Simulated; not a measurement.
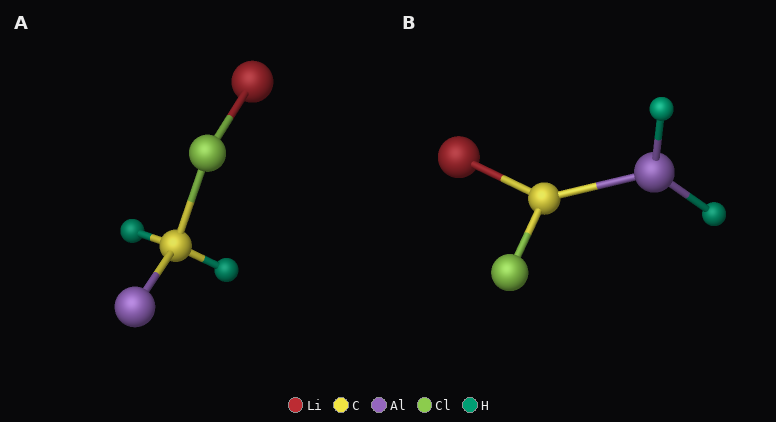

2 stationary structures of one formula. State: charge +1, singlet. Geometries: PBE0-D4/def2-TZVP. Electronic energies: RHF-CCSD(T) (frozen core)/def2-TZVPP, without zero-point energy. No frequency run is at hand to confirm each as a minimum.

Which is lowest in energy, and by how much?

Answer. A is lowest (Cs); B lies 267.8 kJ/mol above it (Cs).

Give E(B) − E(A) in kJ/mol at these levels too: ωB97M-V/def2-TZVPP; B3LYP-D4/def2-TZVPP; RHF-CCSD(T) (frozen core)/def2-TZVPP; r2SCAN-D4/def2-TZVPP; PBE0-D4/def2-TZVPP; PBE-D4/def2-TZVPP; PBE0-D4/def2-TZVP.

| level | E(B) − E(A) (kJ/mol) |
| --- | --- |
| ωB97M-V/def2-TZVPP | +274.3 |
| B3LYP-D4/def2-TZVPP | +269.0 |
| RHF-CCSD(T) (frozen core)/def2-TZVPP | +267.8 |
| r2SCAN-D4/def2-TZVPP | +258.5 |
| PBE0-D4/def2-TZVPP | +277.9 |
| PBE-D4/def2-TZVPP | +270.6 |
| PBE0-D4/def2-TZVP | +275.5 |

Time and hardware: 14 timed runs behind this (inputs of 6 atoms) took 1 to 14 s of wall time each (median 2.1 s), on 2 threads of Intel Xeon 6975P-C. The hosts were shared, and the program was a development build.
